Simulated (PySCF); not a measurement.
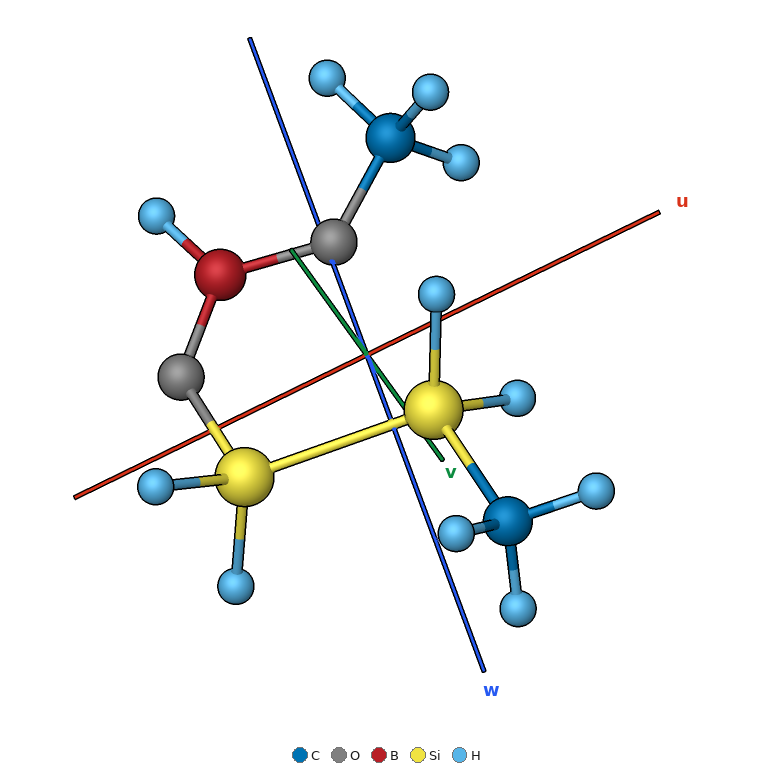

The lines u, v and w are the principal axes of the static dipole polarisability. Computed geometry: GFN2-xTB optimisation. No frequency run is at hand to confirm it as a minimum. Computed with CAM-B3LYP/def2-SVPD (PySCF 2.14.0).

Along which axis is the molecule most polarisable, and along which least?

Answer. Most along w, least along v.

Give the three principal values.

Answer. u 106.1, v 81.2, w 111.6 bohr³; mean 99.6, anisotropy 28.1 bohr³.

The geometry is semi-empirical. Around B, Si such bond lengths and angles can be off by a tenth of an ångström or more and by several degrees, and values that hang on the shape move with them.

Time and hardware: the TDDFT CAM-B3LYP/def2-SVPD run behind this (18 atoms in its input) took 84 s (wall time) on one thread of Arm Neoverse V1, with a peak memory of 1.2 GiB. The host was shared with other jobs, which can slow a run.
